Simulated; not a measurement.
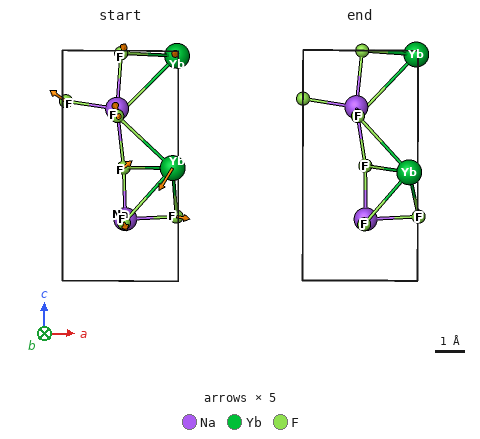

The structure of a crystal of NaYbF₃ (a generated structure, set up in P1) (coarse preliminary run) before (left) and after (right) a relaxation, at one scale. The orange arrows give the displacements (the part carried along by the change of the cell is left out), 5 times their true length.

A ball-and-stick model of the cell of the calculation, seen along the b axis.

All numbers below come from DFT PBE, scalar-relativistic, plane waves, PAW.

Input
```yaml
crystal:
  lattice:
    - [-0.0130445312, 4.1182585459, -0.0563473902]
    - [0.0026616593, -0.0563473902, 4.2677000714]
    - [8.1721664856, -0.0260890623, 0.0053233186]
  atoms:
    - { symbol: Na, position: [0.5419057947, 0.4958899953, 0.2688886744] }
    - { symbol: Na, position: [0.4706751204, 0.4622671224, 0.7478437224] }
    - { symbol: Yb, position: [-0.0119592068, -0.0151927726, -0.0203951688] }
    - { symbol: Yb, position: [-0.0500851597, 0.0343685886, 0.491888625] }
    - { symbol: F, position: [0.5062987376, 0.5323370997, -0.0102976336] }
    - { symbol: F, position: [0.5281310692, 0.5249712539, 0.4922178148] }
    - { symbol: F, position: [-0.0163983687, 0.4872049925, 0.2810374798] }
    - { symbol: F, position: [0.0295465548, 0.4899640153, 0.7794456759] }
    - { symbol: F, position: [0.5294693316, -0.0048793884, 0.2532545265] }
    - { symbol: F, position: [0.4724161269, -0.0069309067, 0.7161162836] }
basis:
  ecutwfc: 420
kpoints:
  mp_grid: { grid: [6, 6, 4] }
hamiltonian:
  xc: pbe
scf:
  occupations: { method: gaussian, width: 0.2 }
  lower_state_search: "off"
output:
  forces: true
  stress: true
  eigenvalues: true
relax:
  adjacent_minimum: "off"
  f_tol: 0.025
  max_steps: 60
  cell: { stress_tol: 0.25 }
```

Run as
```bash
dft run input.yaml --threads 1 --pin off --max-ram 2048MiB --backend cpu --events-out ev --progress --plain --runs-dir out
```

### What changed between the two?

The run was cut off at its time limit before the relaxation converged, so the last structure is only a point on the way. The energy falls by 1.014 eV per cell of the calculation in 1 geometry step. Largest force component: 3.5 eV/Å at the start, 2.4 eV/Å at the end. Pressure: 2.55 GPa at the start and 3.05 GPa at the end. The largest move relative to the cell is that of Yb4, 0.20 Å along [−2 −1 −2]. Largest moves by element: Yb 0.20 Å, F 0.16 Å, Na 0.10 Å. The volume changes by −2.2 %, with a 4.119 → 4.084 Å (−0.8 %), b 4.268 → 4.207 Å (−1.4 %), c 8.172 → 8.176 Å (0.0 %), α 89.9° → 89.6°, β 90.4° → 90.1°, γ 91.5° → 91.4°. Near-neighbour distances that change, for instance: Yb3–F5 2.733 → 2.501 Å, Na2–Yb4 3.472 → 3.697 Å, Na1–Yb4 3.345 → 3.144 Å, Na2–Yb3 3.579 → 3.380 Å. Bond angles that change, for instance: Yb3–F5–Yb3 93.5° → 101.9°, Na2–F6–Yb4 88.9° → 96.8°, F8–Na2–F10 86.0° → 92.2°. The space group stays P1 (No. 1). The run took 5.4 min on 1 thread of Arm Neoverse V2, with other jobs on the host, peak memory 0.72 GiB.

Limits of the set-up: 4f states are treated without a Hubbard U.
